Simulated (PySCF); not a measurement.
Run report: C5H6GeN2O, NMR shielding calculation

C5H6GeN2O, SMILES O=Cc1ncc[c]([GeH3])n1, computed with GIAO PBE0/pcSseg-1 NMR shielding, non-relativistic, gas phase (PySCF 2.14.0).

The geometry comes from this level: GFN2-xTB. Figures and captions count atoms from 1; the log counts them from 0 in places.

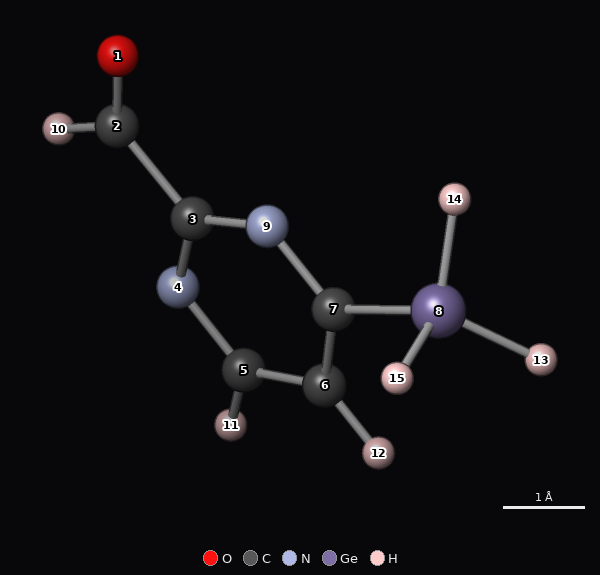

*The structure as given in the input (ball-and-stick view, seen at a tilt; atoms are numbered from 1 in the order of the input). Sticks mark near contacts.*

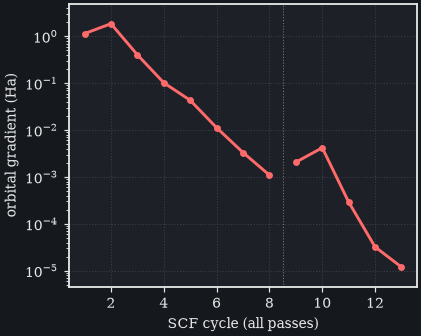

*Convergence of the self-consistent field: orbital gradient against the SCF cycle. The dotted line marks the change from a coarse to the final integration grid.*

The first 8 cycles use a coarse grid, the final grid takes over at cycle 9, and the field converges after 13 cycles in all.

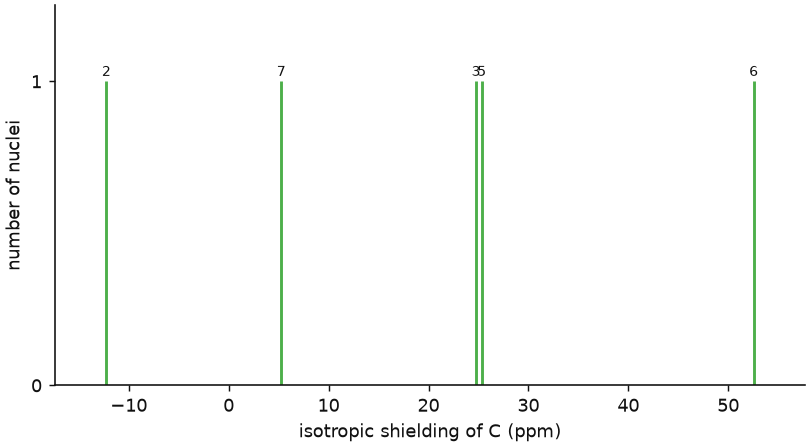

*Isotropic shieldings of the carbon nuclei in this fixed geometry, labelled by atom number; shielding grows to the right, so chemical shift grows to the left.*

The least shielded is C2 (−12.2 ppm), the most shielded C6 (52.5 ppm).

The input that produced these results follows, with the program's output.

### Input
```
{"job": {"xc": "PBE0", "basis": "pcSseg-1", "kind": "nmr", "pop": false}, "charge": 0, "multiplicity": 1}
O      2.614266     2.353509     0.203050
C      2.652358     1.156904     0.237372
C      1.473697     0.251865     0.145943
N      1.739087    -1.049517     0.210317
C      0.710567    -1.875352     0.130748
C     -0.589568    -1.414508    -0.012874
C     -0.770313    -0.035555    -0.068402
Ge    -2.478212     0.897091    -0.282034
N      0.268524     0.785177     0.012489
H      3.595932     0.589453     0.343131
H      0.945584    -2.931302     0.185991
H     -1.433681    -2.085258    -0.076501
H     -3.568974     0.120040     0.384016
H     -2.348585     2.254484     0.297127
H     -2.815097     0.990956    -1.732285
```

The first line tells a small driver script what to run in PySCF; the rest is the geometry in Å.

Launched with:
```bash
OMP_NUM_THREADS=1 python <driver script> task.json out
```

### Log
```
coarse grid: 63568 points
cycle   1  E = -2454.7135872905  dE =  1.069e+00  |g| = 1.141e+00  |ddm| = 3.974e+00
cycle   2  E = -2454.2708811001  dE =  4.427e-01  |g| = 1.856e+00  |ddm| = 3.041e+00
cycle   3  E = -2454.8502127120  dE = -5.793e-01  |g| = 4.039e-01  |ddm| = 2.557e+00
cycle   4  E = -2454.8768688618  dE = -2.666e-02  |g| = 1.022e-01  |ddm| = 3.740e-01
cycle   5  E = -2454.8780113371  dE = -1.142e-03  |g| = 4.320e-02  |ddm| = 1.009e-01
cycle   6  E = -2454.8784162322  dE = -4.049e-04  |g| = 1.123e-02  |ddm| = 4.255e-02
cycle   7  E = -2454.8784418656  dE = -2.563e-05  |g| = 3.322e-03  |ddm| = 1.155e-02
cycle   8  E = -2454.8784440599  dE = -2.194e-06  |g| = 1.096e-03  |ddm| = 3.717e-03
final grid: 134504 points
cycle   9  E = -2454.8784866268  dE =  6.225e-07  |g| = 2.066e-03  |ddm| = 3.659e-03
cycle  10  E = -2454.8784838202  dE =  2.807e-06  |g| = 4.195e-03  |ddm| = 5.342e-03
cycle  11  E = -2454.8784875108  dE = -3.691e-06  |g| = 2.921e-04  |ddm| = 3.718e-03
cycle  12  E = -2454.8784875271  dE = -1.631e-08  |g| = 3.226e-05  |ddm| = 2.390e-04
cycle  13  E = -2454.8784875273  dE = -1.828e-10  |g| = 1.197e-05  |ddm| = 3.721e-05
converged SCF energy = -2454.8784875273

GIAO shielding tensors (ppm)
atom      isotropic    diamagn.    paramagn.     s11        s22        s33       span
  0 O     -410.981     397.456    -808.438  -1149.317   -470.698    387.071   1536.388
  1 C      -12.239     240.870    -253.109    -99.637    -11.659     74.579    174.216
  2 C       24.761     259.510    -234.749    -78.692     26.603    126.373    205.066
  3 N      -73.959     334.291    -408.250   -359.324   -158.068    295.515    654.840
  4 C       25.326     250.364    -225.038    -87.226     13.498    149.706    236.931
  5 C       52.547     258.974    -206.427    -69.005     55.196    171.450    240.455
  6 C        5.267     258.843    -253.576    -97.254    -35.903    148.958    246.212
  7 Ge    1565.661    2754.092   -1188.431   1447.034   1578.455   1671.493    224.459
  8 N      -98.597     335.896    -434.493   -423.093   -166.764    294.064    717.157
  9 H       21.303      25.558      -4.255     19.330     21.659     22.921      3.591
 10 H       22.536      29.758      -7.222     18.575     22.309     26.724      8.150
 11 H       24.020      32.954      -8.934     21.034     21.367     29.659      8.625
 12 H       27.401      28.701      -1.299     20.403     23.089     38.713     18.310
 13 H       27.428      28.557      -1.129     20.152     22.881     39.250     19.099
 14 H       27.394      28.487      -1.093     21.631     22.262     38.288     16.657
```

### Key numbers

```csv
quantity,value
outcome,converged
total energy,−2454.878488 hartree
HOMO,−7.53 eV
LUMO,−2.47 eV
dipole moment,4.59 D
"isotropic shielding, O",−411.0 ppm
"isotropic shielding, C",−12.2 to 52.5 ppm
"isotropic shielding, N",−98.6 to −74.0 ppm
"isotropic shielding, Ge",1565.7 ppm
"isotropic shielding, H",21.3 to 27.4 ppm
hardware,"1 CPU thread, shared host"
wall time,29 s
peak memory,1.1 GiB
```

### Remarks

Spin–orbit coupling is left out, which matters for the heavy atoms.

Hardware: one thread of AMD EPYC 7B13. The machine was shared with other jobs.
